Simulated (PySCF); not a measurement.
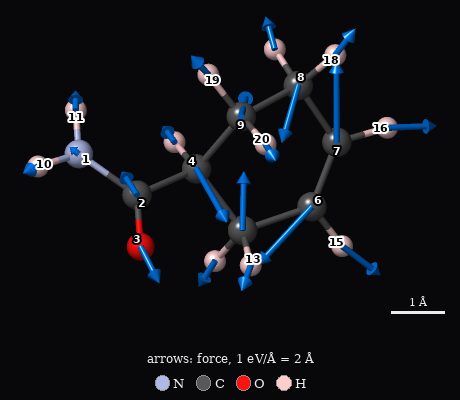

Starting geometry of C₇H₁₁NO with the computed forces as blue arrows. The picture is a ball-and-stick view, seen at a tilt.

The start comes from GFN2-xTB.

All numbers below come from PBE0-D3(BJ)/def2-SVP geometry optimisation, gas phase in PySCF. 

Question: What follows when this structure is relaxed?

Answer: It isn't relaxed: the largest force vector, on a C atom, is 0.84 eV/Å. The final displacements have little in common with the starting forces (cosine between the two patterns 0.28). Over 4 geometry steps the energy falls by 0.049 eV. The largest move after the best rigid fit is that of an H atom, 0.080 Å. By element the largest moves are H 0.080 Å, C 0.022 Å, N 0.015 Å, O 0.015 Å. Among the contacts that change: C–C 1.322 → 1.338 Å, C–H 1.081 → 1.095 Å, C–H 1.096 → 1.107 Å, H–N 1.004 → 1.009 Å. The run took of the order of 3 core-minutes on a shared host.
